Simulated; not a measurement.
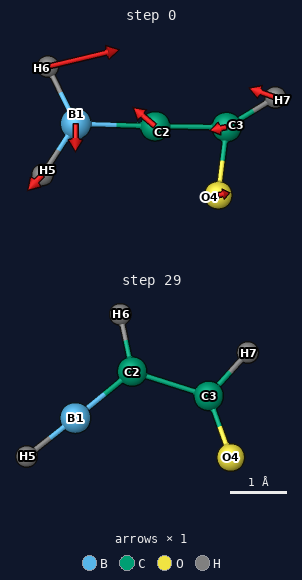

The structure of C2H3BO before (top) and after (bottom) a relaxation, at one scale. The red arrows give the displacements, at their true length.

The picture is a ball-and-stick view, seen at a tilt.

Computed with an electronic-structure code, RKS PBE0-D4/def2-TZVP.

The input:
```yaml
crystal:
  periodic: [false, false, false]
  atoms:
    - {symbol: B, position_ang: [-0.928800, 0.877100, -0.412630]}
    - {symbol: C, position_ang: [0.131390, -0.009530, 0.056920]}
    - {symbol: C, position_ang: [1.091510, -0.787010, 0.498700]}
    - {symbol: O, position_ang: [0.301210, -1.701990, 0.032550]}
    - {symbol: H, position_ang: [-1.896790, 0.475850, -0.922580]}
    - {symbol: H, position_ang: [-0.741520, 2.017680, -0.238210]}
    - {symbol: H, position_ang: [2.043010, -0.872110, 0.985260]}
basis:
  gaussian: {orbitals: def2-TZVP}
hamiltonian: {xc: pbe0, dispersion: d4}
relax: {f_tol: 0.005, max_steps: 200}
```

Command:
```bash
dft run in.yaml --threads 2 --pin off --events-out ev --progress --plain --max-ram 4352MiB
```

What changed between the two?

The energy falls by 157.3 kJ/mol in 27 accepted moves (29 points after the start). The largest force component goes from 1 to 0.0043 eV/Å. The line search rejected the trial steps at points 7, 17 of the run, counted from 0. The largest move after the best rigid fit is that of H6, 1.38 Å. Largest moves by element: H 1.38 Å, B 0.55 Å, C 0.55 Å, O 0.24 Å. Some distances before and after: C2–H6 2.227 → 1.088 Å, B1–H6 1.169 → 2.150 Å, C2–O4 1.701 → 2.376 Å, C2–C3 1.312 → 1.461 Å. New bonds form: C2–H6 (2.23 → 1.09 Å). Bonds break: B1–H6 (1.17 → 2.15 Å). Among the angles between lasting bonds that change: C2–B1–H5 122.3° → 179.0°, B1–C2–C3 178.7° → 122.9°, C2–C3–O4 81.4° → 125.3°. Cost: 59 s on 2 threads of Arm Neoverse V2, on a shared host.
